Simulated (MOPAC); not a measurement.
**ZrCl₃F: geometry relaxation**

ZrCl₃F, SMILES [F][Zr]([Cl])([Cl])[Cl], computed with PM7, closed shell, dispersion built in, COSMO solvent toluene (MOPAC 23.2.5).

Some settings of this run were made unusual or wrong on purpose. The geometry comes from this level: GFN2-xTB.

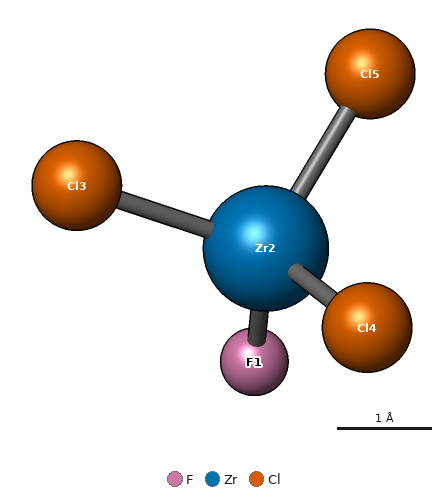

*The starting structure (ball-and-stick view, seen at a tilt; atoms are numbered from 1 in the order of the input). Sticks mark near contacts.*

Bond lengths as drawn: Cl–Zr 2.25 Å and F–Zr 1.83 Å.

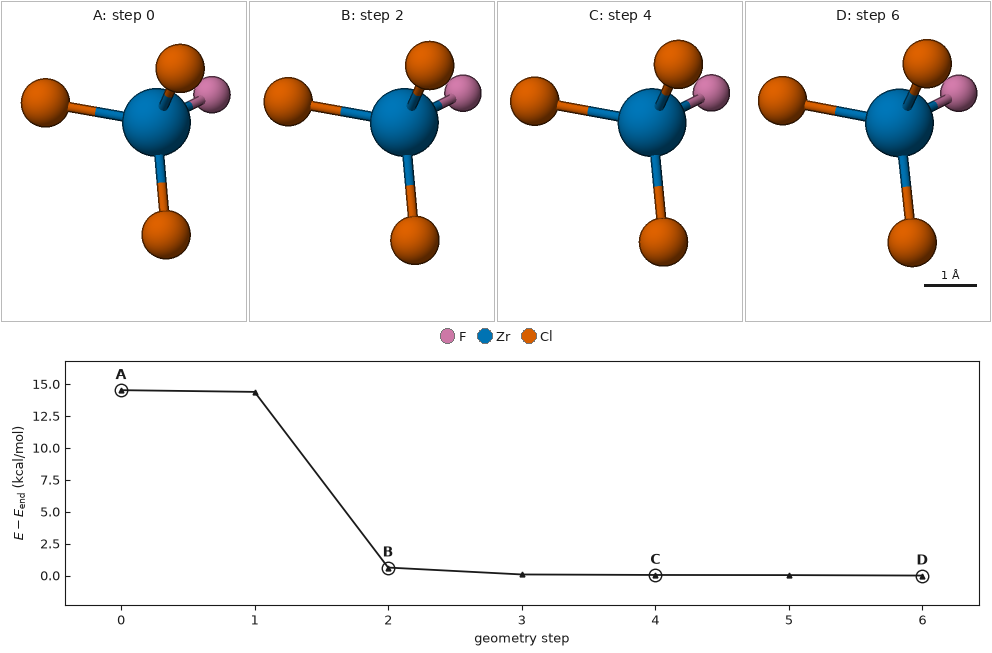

*Frames of the relaxation (ball-and-stick view, seen at a tilt) above the curves, on which the letters mark them (steps are counted from 0).*

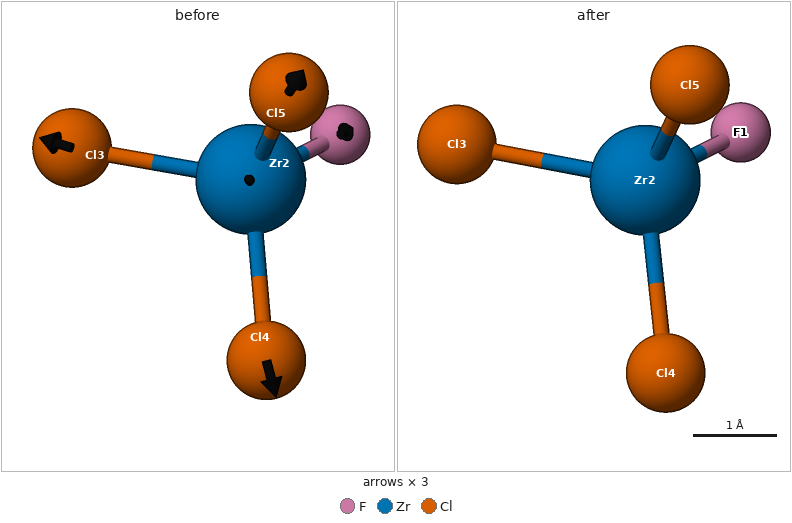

*Before (left) and after (right) the relaxation, at one scale (ball-and-stick view, seen at a tilt). The black arrows give the displacements, magnified 3 times.*

After 6 geometry steps the energy has fallen by 14.5 kcal/mol. The largest moves after the best rigid fit, 0.16 Å, are those of Cl3, Cl4 and Cl5. Largest moves by element: Cl 0.16 Å, F 0.09 Å, Zr 0.03 Å. Distances before and after: Zr2–Cl3 2.249 → 2.389 Å, F1–Zr2 1.833 → 1.960 Å. (Atoms are counted from 1 in the order of the input.)

The input and output of the run follow.

### Input (calc.mop)
```
SHIFT=1000 ITRY=95 LBFGS EPS=2.37 GNORM=1 CYCLES=30 PL PM7 AUX(PRECISION=6) THREADS=1
Cl3FZr charge 0

F     0.000000  0    0.000000  0    0.000000  0   0   0   0
Zr    1.833272  1    0.000000  0    0.000000  0   1   0   0
Cl    2.249132  1  112.379230  1    0.000000  0   2   1   0
Cl    2.248943  1  112.319560  1  120.011760  1   2   1   3
Cl    2.249110  1  112.353850  1  119.958330  1   2   1   4
```

Run as:
```bash
mopac calc.mop
```

### Log
```
MOPAC v23.2.5
PM7 CALCULATION RESULTS

 *  PM7        - The PM7 Hamiltonian to be used
 *  EPS=2.37   - USE COSMO IMPLICIT SOLVATION MODEL
 *  LBFGS      - USE THE LBFGS GEOMETRY OPTIMIZER
 *  THREADS=1  - MULTI-THREADING NOT USED
 *  CYCLES=    - DO A MAXIMUM OF 30 STEPS
 *  GNORM      - EXIT WHEN GRADIENT NORM DROPS BELOW 1.000
 *  SHIFT      - A DAMPING FACTOR OF 1000.00 DEFINED
 *  ITRY=      - DO A MAXIMUM OF    95 ITERATIONS FOR SCF
 *  AUX        - OUTPUT AUXILIARY INFORMATION
 *  PL         - MONITOR CONVERGENCE IN DENSITY MATRIX
SHIFT=1000 ITRY=95 LBFGS EPS=2.37 GNORM=1 CYCLES=30 PL PM7 AUX(PRECISION=6) THREADS=1
 Cl3FZr charge 0

  ATOM    CHEMICAL      BOND LENGTH      BOND ANGLE     TWIST ANGLE
 NUMBER    SYMBOL       (ANGSTROMS)      (DEGREES)       (DEGREES)
   (I)                     NA:I           NB:NA:I       NC:NB:NA:I       NA    NB    NC
     1       F          0.00000000       0.0000000       0.0000000        0     0     0
     2      Zr          1.83327200  *    0.0000000       0.0000000        1     0     0
     3      Cl          2.24913200  *  112.3792300  *    0.0000000        2     1     0
     4      Cl          2.24894300  *  112.3195600  *  120.0117600  *     2     1     3
     5      Cl          2.24911000  *  112.3538500  *  119.9583300  *     2     1     4

          CARTESIAN COORDINATES

    NO.       ATOM           X           Y           Z

     1         F          0.0000      0.0000      0.0000
     2        Zr          1.8333      0.0000      0.0000
     3        Cl          2.6896      2.0797      0.0000
     4        Cl          2.6874     -1.0406      1.8015
     5        Cl          2.6887     -1.0410     -1.8009

           Empirical Formula: F Zr Cl3  =     5 atoms

      MOLECULAR POINT GROUP   :   C3v

      RHF CALCULATION, NO. OF DOUBLY OCCUPIED LEVELS = 16

          Geometry optimization using L-BFGS
 ITERATION   1 PLS= 0.100E+01 0.000E+00 ENERGY     1430.737192 DELTAE 1330.7371919
 ITERATION   2 PLS= 0.112E+01 0.000E+00 ENERGY     -167.078099 DELTAE-1597.8152906
 ITERATION   3 PLS= 0.604E-01 0.000E+00 ENERGY     -208.815604 DELTAE  -41.7375050
 ITERATION   4 PLS= 0.381E-01 0.000E+00 ENERGY     -242.047590 DELTAE  -33.2319865
 ITERATION   5 PLS= 0.214E-01 0.000E+00 ENERGY     -226.700720 DELTAE   15.3468703
 ITERATION   6 PLS= 0.500E-02 0.000E+00 ENERGY     -226.768820 DELTAE   -0.0681005
 ITERATION   7 PLS= 0.279E-02 0.000E+00 ENERGY     -226.784327 DELTAE   -0.0155071
 ITERATION   8 PLS= 0.486E-03 0.000E+00 ENERGY     -226.781101 DELTAE    0.0032264
 ITERATION   9 PLS= 0.218E-03 0.000E+00 ENERGY     -226.781178 DELTAE   -0.0000774
 ITERATION   1 PLS= 0.851E-04 0.000E+00 ENERGY     -230.317797 DELTAE -330.3177966
 ITERATION   2 PLS= 0.629E-02 0.000E+00 ENERGY     -230.374657 DELTAE   -0.0568604
 ITERATION   3 PLS= 0.165E-02 0.000E+00 ENERGY     -230.378776 DELTAE   -0.0041190
 ITERATION   4 PLS= 0.643E-03 0.000E+00 ENERGY     -230.379654 DELTAE   -0.0008781
 ITERATION   5 PLS= 0.139E-03 0.000E+00 ENERGY     -230.379442 DELTAE    0.0002118
 CYCLE:     1 TIME:   0.008 TIME LEFT:  2.00D  GRAD.:   117.317 HEAT: -230.3794
 ITERATION   1 PLS= 0.556E-04 0.000E+00 ENERGY     -230.514735 DELTAE -330.5147349
 ITERATION   2 PLS= 0.134E-03 0.000E+00 ENERGY     -230.514828 DELTAE   -0.0000934
 ITERATION   3 PLS= 0.651E-04 0.000E+00 ENERGY     -230.514836 DELTAE   -0.0000079
 ITERATION   4 PLS= 0.258E-04 0.000E+00 ENERGY     -230.514839 DELTAE   -0.0000025
 CYCLE:     2 TIME:   0.008 TIME LEFT:  2.00D  GRAD.:   116.628 HEAT: -230.5148
 ITERATION   1 PLS= 0.563E-05 0.000E+00 ENERGY     -241.671069 DELTAE -341.6710693
 ITERATION   2 PLS= 0.233E-01 0.000E+00 ENERGY     -244.017141 DELTAE   -2.3460719
 ITERATION   3 PLS= 0.961E-02 0.000E+00 ENERGY     -244.226666 DELTAE   -0.2095246
 ITERATION   4 PLS= 0.377E-02 0.000E+00 ENERGY     -244.292721 DELTAE   -0.0660553
 ITERATION   5 PLS= 0.104E-02 0.000E+00 ENERGY     -244.275779 DELTAE    0.0169422
 CYCLE:     3 TIME:   0.008 TIME LEFT:  2.00D  GRAD.:    20.179 HEAT: -244.2762
 ITERATION   1 PLS= 0.405E-03 0.000E+00 ENERGY     -244.696690 DELTAE -344.6966902
 ITERATION   2 PLS= 0.516E-02 0.000E+00 ENERGY     -244.804294 DELTAE   -0.1076037
 ITERATION   3 PLS= 0.205E-02 0.000E+00 ENERGY     -244.815200 DELTAE   -0.0109064
 ITERATION   4 PLS= 0.813E-03 0.000E+00 ENERGY     -244.818925 DELTAE   -0.0037243
 CYCLE:     4 TIME:   0.008 TIME LEFT:  2.00D  GRAD.:     4.465 HEAT: -244.8178
 ITERATION   1 PLS= 0.197E-03 0.000E+00 ENERGY     -244.830743 DELTAE -344.8307427
 ITERATION   2 PLS= 0.175E-02 0.000E+00 ENERGY     -244.852914 DELTAE   -0.0221708
 ITERATION   3 PLS= 0.591E-03 0.000E+00 ENERGY     -244.856161 DELTAE   -0.0032476
 ITERATION   4 PLS= 0.241E-03 0.000E+00 ENERGY     -244.857313 DELTAE   -0.0011521
 CYCLE:     5 TIME:   0.008 TIME LEFT:  2.00D  GRAD.:     1.729 HEAT: -244.8569
 ITERATION   1 PLS= 0.469E-04 0.000E+00 ENERGY     -244.847902 DELTAE -344.8479016
 ITERATION   2 PLS= 0.761E-03 0.000E+00 ENERGY     -244.864417 DELTAE   -0.0165154
 ITERATION   3 PLS= 0.227E-03 0.000E+00 ENERGY     -244.867128 DELTAE   -0.0027106
 ITERATION   4 PLS= 0.108E-03 0.000E+00 ENERGY     -244.868152 DELTAE   -0.0010243
 CYCLE:     6 TIME:   0.008 TIME LEFT:  2.00D  GRAD.:     1.594 HEAT: -244.8677
 ITERATION   1 PLS= 0.164E-04 0.000E+00 ENERGY     -244.766294 DELTAE -344.7662942
 ITERATION   2 PLS= 0.141E-02 0.000E+00 ENERGY     -244.880714 DELTAE   -0.1144197
 ITERATION   3 PLS= 0.531E-03 0.000E+00 ENERGY     -244.899472 DELTAE   -0.0187581
 ITERATION   4 PLS= 0.237E-03 0.000E+00 ENERGY     -244.906377 DELTAE   -0.0069053
 ITERATION   5 PLS= 0.323E-04 0.000E+00 ENERGY     -244.903482 DELTAE    0.0028949
 CYCLE:     7 TIME:   0.000 TIME LEFT:  2.00D  GRAD.:     0.896 HEAT: -244.9035
 ITERATION   1 PLS= 0.159E-04 0.000E+00 ENERGY     -244.903485 DELTAE -344.9034853
 ITERATION   2 PLS= 0.782E-05 0.000E+00 ENERGY     -244.903486 DELTAE   -0.0000006
 ITERATION   3 PLS= 0.371E-05 0.000E+00 ENERGY     -244.903486 DELTAE   -0.0000001
 ITERATION   4 PLS= 0.176E-05 0.000E+00 ENERGY     -244.903486 DELTAE   -0.0000000

 -------------------------------------------------------------------------------
 SHIFT=1000 ITRY=95 LBFGS EPS=2.37 GNORM=1 CYCLES=30 PL PM7 AUX(PRECISION=6) THREADS=1
 Cl3FZr charge 0

     HERBERTS TEST WAS SATISFIED IN BFGS
     SCF FIELD WAS ACHIEVED

                              PM7 CALCULATION

          FINAL HEAT OF FORMATION =       -244.90349 KCAL/MOL =   -1024.67619 KJ/MOL
          VAN DER WAALS AREA      =        163.01 SQUARE ANGSTROMS

          DIELECTRIC ENERGY       =         -0.21507 EV
          COSMO AREA              =        163.01 SQUARE ANGSTROMS
          COSMO VOLUME            =        182.33 CUBIC ANGSTROMS

          GRADIENT NORM           =          0.89584          =       0.40063 PER ATOM
          IONIZATION POTENTIAL    =         11.070121 EV
          HOMO LUMO ENERGIES (EV) =        -11.070  0.069
          NO. OF FILLED LEVELS    =         16
          MOLECULAR WEIGHT        =        216.5774         POINT GROUP:  C3v

          MOLECULAR DIMENSIONS (Angstroms)

            Atom       Atom       Distance
           Cl     5   Cl     4     3.87473
           Cl     3    F     1     3.58392
           Cl     3   Cl     5     2.62090

          SCF CALCULATIONS        =          9

          WALL-CLOCK TIME         =      0.062 SECONDS
          COMPUTATION TIME        =      0.059 SECONDS

  ATOM    CHEMICAL      BOND LENGTH      BOND ANGLE     TWIST ANGLE
 NUMBER    SYMBOL       (ANGSTROMS)      (DEGREES)       (DEGREES)
   (I)                     NA:I           NB:NA:I       NC:NB:NA:I       NA    NB    NC
     1       F          0.00000000       0.0000000       0.0000000        0     0     0
     2      Zr          1.95956560  *    0.0000000       0.0000000        1     0     0
     3      Cl          2.38921557  *  110.6112197  *    0.0000000        2     1     0
     4      Cl          2.38961386  *  110.6119296  *  120.0373353  *     2     1     3
     5      Cl          2.38944934  *  110.6201630  *  120.0506377  *     2     1     4

                             CARTESIAN COORDINATES

   1    F        0.000000000     0.000000000     0.000000000
   2   Zr        1.959565599     0.000000000     0.000000000
   3   Cl        2.800629069     2.236283365     0.000000000
   4   Cl        2.800796990    -1.119584818     1.936262887
   5   Cl        2.801060451    -1.115210381    -1.938468567

           Empirical Formula: F Zr Cl3  =     5 atoms

      MOLECULAR POINT GROUP   :   C3v

                  EIGENVALUES
 -37.38146 -25.32892 -25.32725 -25.24947 -14.33765 -14.33635 -14.31060 -12.35922
 -12.35775 -11.85915 -11.72897 -11.72818 -11.40048 -11.16709 -11.16686 -11.07012
   0.06936   0.25205   0.25267   0.82642   0.82675   1.57298  16.32010  16.32538
  17.28180  73.08934  73.17773  73.18058  73.28472  73.28698  73.52397  73.71766
  73.71957  74.11092  74.11289  74.23947  74.28323  74.28457  74.49009  74.63540

              NET ATOMIC CHARGES AND DIPOLE CONTRIBUTIONS

  ATOM NO.   TYPE          CHARGE      No. of ELECS.   s-Pop       p-Pop       d-Pop
    1          F          -0.599593        7.5996     1.93661     5.66298
    2         Zr           2.329139        1.6709     0.17190     0.05095     1.44801
    3         Cl          -0.576148        7.5761     1.99251     5.58308     0.00056
    4         Cl          -0.576739        7.5767     1.99251     5.58367     0.00056
    5         Cl          -0.576659        7.5767     1.99251     5.58359     0.00056
 DIPOLE           X         Y         Z       TOTAL
 POINT-CHG.    -1.345     0.002     0.005     1.345
 HYBRID        -0.040    -0.001     0.001     0.040
 SUM           -1.386     0.001     0.006     1.386

          ATOMIC ORBITAL ELECTRON POPULATIONS

     Atom    s        px        py        pz      x^2-y^2     xz        z^2       yz        xy
    1  F   1.93661   1.84962   1.90667   1.90670
    2 Zr   0.17190   0.02181   0.01456   0.01457   0.29947   0.26934   0.30392   0.30599   0.26930
    3 Cl   1.99251   1.89752   1.77206   1.91349   0.00012   0.00003   0.00009   0.00015   0.00018
    4 Cl   1.99251   1.89772   1.87821   1.80774   0.00011   0.00014   0.00014   0.00011   0.00006
    5 Cl   1.99251   1.89763   1.87853   1.80743   0.00011   0.00014   0.00013   0.00011   0.00006

 *                    *
 * JOB ENDED NORMALLY *
 *                    *

 TOTAL JOB TIME:             0.06 SECONDS

 == MOPAC DONE ==
```

### Trajectory as extended XYZ (Å, eV, eV/Å), 7 frames, from step=0 to step=6
```
5
Properties=species:S:1:pos:R:3 step=0 energy=-9.99020
F     0.0000    0.0000    0.0000
Zr    1.8333    0.0000    0.0000
Cl    2.6896    2.0797    0.0000
Cl    2.6874   -1.0406    1.8015
Cl    2.6887   -1.0410   -1.8009
5
Properties=species:S:1:pos:R:3 step=1 energy=-9.99607
F     0.0000    0.0000    0.0000
Zr    1.8340    0.0000    0.0000
Cl    2.6905    2.0802    0.0000
Cl    2.6883   -1.0408    1.8019
Cl    2.6896   -1.0412   -1.8013
5
Properties=species:S:1:pos:R:3 step=2 energy=-10.59282
F     0.0000    0.0000    0.0000
Zr    1.9342    0.0000    0.0000
Cl    2.8195    2.1860    0.0000
Cl    2.8172   -1.0941    1.8934
Cl    2.8184   -1.0934   -1.8935
5
Properties=species:S:1:pos:R:3 step=3 energy=-10.61631
F     0.0000    0.0000    0.0000
Zr    1.9544    0.0000    0.0000
Cl    2.8391    2.2111    0.0000
Cl    2.8370   -1.1070    1.9151
Cl    2.8381   -1.1055   -1.9156
5
Properties=species:S:1:pos:R:3 step=4 energy=-10.61800
F     0.0000    0.0000    0.0000
Zr    1.9598    0.0000    0.0000
Cl    2.8370    2.2204    0.0000
Cl    2.8351   -1.1117    1.9231
Cl    2.8361   -1.1097   -1.9238
5
Properties=species:S:1:pos:R:3 step=5 energy=-10.61847
F     0.0000    0.0000    0.0000
Zr    1.9606    0.0000    0.0000
Cl    2.8284    2.2254    0.0000
Cl    2.8268   -1.1143    1.9274
Cl    2.8277   -1.1117   -1.9285
5
Properties=species:S:1:pos:R:3 step=6 energy=-10.62002
F     0.0000    0.0000    0.0000
Zr    1.9596    0.0000    0.0000
Cl    2.8006    2.2363    0.0000
Cl    2.8008   -1.1196    1.9363
Cl    2.8011   -1.1152   -1.9385
```

### Outcome

| quantity | value |
| --- | --- |
| outcome | converged |
| heat of formation | −244.90 kcal/mol |
| basis functions | 40 |
| HOMO | −11.07 eV |
| LUMO | 0.07 eV |
| dipole moment | 1.39 D |
| hardware | 1 thread of Arm Neoverse V1, 24 GiB of memory available, shared host |
| peak memory | 0.11 GiB |

Some settings of this run were drawn to be unusual or wrong. It converged; results that depend on the unusual settings are not reference values. MOPAC's energies along a path are heats of formation.
